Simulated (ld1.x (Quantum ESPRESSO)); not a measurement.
# As: generating and testing an RRKJ potential

Task: generate the file, and judge it by its errors in other configurations, its logarithmic derivatives, its ghosts and its cutoff.

Method: ld1.x (Quantum ESPRESSO) 7.5, LDA (PZ), non-relativistic.

## (1) The atom and the settings

The settings as typed:

| Property | Result |
| --- | --- |
| element | arsenic (As, Z = 33) |
| type | norm-conserving RRKJ (Kleinman–Bylander form) |
| frozen core | [Ar] |
| valence charge | 15 |
| reference configuration | 3d10 4s2 4p1 (charge +2) |
| partial waves | 4s (bound): rc 1.70 bohr; 4p (bound): rc 2.10 bohr; 3d (bound): rc 1.20 bohr |
| local potential | all-electron potential smoothed inside 1.55 bohr (lloc = -1) |
| core correction | not asked for |

An earlier all-electron run gives the scale for the radii.

All-electron outer shells of the reference configuration (LDA (PZ), non-relativistic, ld1.x):

| shell | level (eV) | outermost node (bohr) | outermost maximum (bohr) |
| --- | --- | --- | --- |
| 3p | -153.38 | 0.22 | 0.52 |
| 3d | -63.27 | – | 0.47 |
| 4s | -33.19 | 0.75 | 1.59 |
| 4p | -22.94 | 0.78 | 1.83 |
| 4f | -4.03 | – | 5.77 |

## (2) The generation run

File As.in:

```
 &input
   title='As', zed=33., rel=0, dft='PZ', iswitch=3,
   config='[Ar] 3d10 4s2 4p1',
   nld=3, rlderiv=2.30, eminld=-7.0, emaxld=5.0, deld=0.02
 /
 &inputp
   pseudotype=2, tm=.false., rho0=0.01, lloc=-1, rcloc=1.55,
   nlcc=.false.,
   file_pseudopw='As.UPF', file_wfcaegen='ae.wfc', file_wfcncgen='nc.wfc', file_beta='beta', file_chi='chi'
 /
3
4S  1  0   2.00   0.00  1.70  1.70  0.0
4P  2  1   1.00   0.00  2.10  2.10  0.0
3D  3  2  10.00   0.00  1.20  1.20  0.0
 &test
   configts(1)='3d10 4s2 4p1'
 /
```

The run is started by

```
$ ld1.x < As.in > As.out
```

Output in As.out (without the banner and most projector matrices):

```text
     Program LD1 v.7.5
     --------------------------- All-electron run ----------------------------

     As

     atomic number is 33.00
     dft =PZ   lsd =0 sic =0 latt =0  beta=0.20 tr2=1.0E-14
     Exchange-correlation= PZ
                           (   1   1   0   0   0   0   0)
     mesh =1209 r(mesh) =  99.83237 a.u. xmin = -7.00 dx = 0.01250
     1 Ry =  13.60569312 eV

     n l     nl                  e(Ry)          e(Ha)          e(eV)
     1 0     1S 1( 2.00)      -848.2715      -424.1357    -11541.3213
     2 0     2S 1( 2.00)      -107.7643       -53.8821     -1466.2079
     2 1     2P 1( 6.00)       -96.6367       -48.3183     -1314.8086
     3 0     3S 1( 2.00)       -15.0318        -7.5159      -204.5176
     3 1     3P 1( 6.00)       -11.2732        -5.6366      -153.3804
     3 2     3D 1(10.00)        -4.6504        -2.3252       -63.2720
     4 0     4S 1( 2.00)        -2.4393        -1.2196       -33.1883
     4 1     4P 1( 1.00)        -1.6860        -0.8430       -22.9398

     final scf error:  4.1E-15 reached in  27 iterations

     Etot =   -4463.015462 Ry,   -2231.507731 Ha,  -60722.418776 eV

     Ekin =    4458.959007 Ry,    2229.479504 Ha,   60667.227898 eV
     Encl =  -10635.575019 Ry,   -5317.787509 Ha, -144704.369890 eV
     Eh   =    1871.700158 Ry,     935.850079 Ha,   25465.777965 eV
     Exc  =    -158.099608 Ry,     -79.049804 Ha,   -2151.054750 eV

     normalization and overlap integrals

     s(1S/1S) =  1.000000  <r> =   0.0464  <r2> =    0.0029  r(max) =   0.0307
     s(2S/2S) =  1.000000  <r> =   0.2070  <r2> =    0.0505  r(max) =   0.1744
     s(2P/2P) =  1.000000  <r> =   0.1790  <r2> =    0.0392  r(max) =   0.1375
     s(3S/3S) =  1.000000  <r> =   0.6103  <r2> =    0.4293  r(max) =   0.5305
     s(3P/3P) =  1.000000  <r> =   0.6224  <r2> =    0.4552  r(max) =   0.5239
     s(3D/3D) =  1.000000  <r> =   0.6726  <r2> =    0.5699  r(max) =   0.4740
     s(4S/4S) =  1.000000  <r> =   1.8298  <r2> =    3.8040  r(max) =   1.5936
     s(4P/4P) =  1.000000  <r> =   2.1412  <r2> =    5.2469  r(max) =   1.8285

     ------------------------ End of All-electron run ------------------------

     --------------------- Generating NC pseudopotential ---------------------

      Generating local potential from pseudized AE potential:
      Matching radius rcloc =   1.5500

      Local pseudo, rcloc= 1.535 Estimated cut-off energy=     9.88 Ry

      Wfc   4S  rcut= 1.696  Estimated cut-off energy=       15.84 Ry
      Using 4 Bessel functions for this wfc, rho(0) = 0.010
      This function has    0 nodes for 0 < r <    1.696

      Wfc   4P  rcut= 2.124  Estimated cut-off energy=       38.99 Ry
      This function has    0 nodes for 0 < r <    2.124

      Wfc   3D  rcut= 1.195  Estimated cut-off energy=      166.22 Ry
      This function has    0 nodes for 0 < r <    1.195

     ------------------- End of pseudopotential generation -------------------

     [... the all-electron block is printed once more ...]


     Computing logarithmic derivative in   2.30427
     Computing logarithmic derivative in   2.30427
     Computing the partial wave expansion
     R is outside the sphere for l=    0 j= 0.00
     R is outside the sphere for l=    1 j= 0.00
     R is outside the sphere for l=    2 j= 0.00

     ---------------------- Testing the pseudopotential ----------------------

     As

     atomic number is 33.00   valence charge is 15.00
     dft =PZ   lsd =0 sic =0 latt =0  beta=0.20 tr2=1.0E-14
     mesh =1209 r(mesh) =  99.83237 xmin = -7.00 dx = 0.01250

     n l     nl             e AE (Ry)        e PS (Ry)    De AE-PS (Ry)
     3 2     3D   1(10.00)       -4.65041       -4.65041        0.00000
     1 0     4S   1( 2.00)       -2.43929       -2.43929        0.00000
     2 1     4P   1( 1.00)       -1.68605       -1.68605        0.00000

     eps = 3.7E-21  iter =  1

     Etot =   -4463.015462 Ry,   -2231.507731 Ha,  -60722.418776 eV
     Etotps =  -207.731969 Ry,    -103.865984 Ha,   -2826.337416 eV

     Ekin =     225.400496 Ry,     112.700248 Ha,    3066.729975 eV
     Encl =    -416.869748 Ry,    -208.434874 Ha,   -5671.801870 eV
     Ehrt =     161.777285 Ry,      80.888642 Ha,    2201.092090 eV
     Ecxc =     -22.514998 Ry,     -11.257499 Ha,    -306.332151 eV
     Epseu=    -155.525003 Ry,     -77.762501 Ha,   -2116.025460 eV

     ---------------------- End of pseudopotential test ----------------------
```

Run time: 2.5 s. Hardware: 1 thread, shared host. (Generation and the later configuration tests together.)

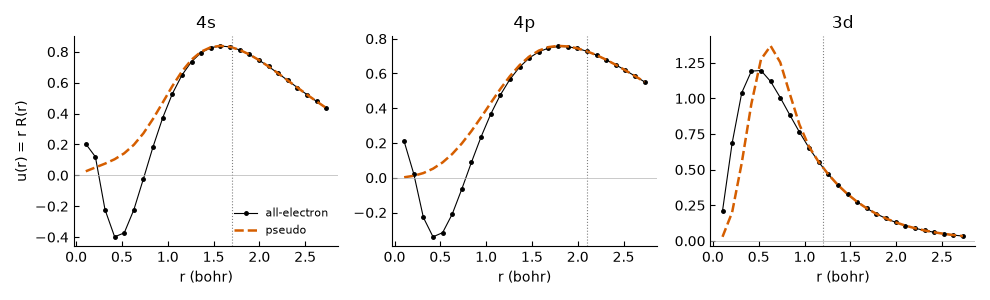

Bound waves of the atom and their pseudo partners (4s, 4p, 3d), with the matching radii dotted. The curves join 26 sampled radii, too few to resolve the innermost nodes.

[end of part 1 of 2]
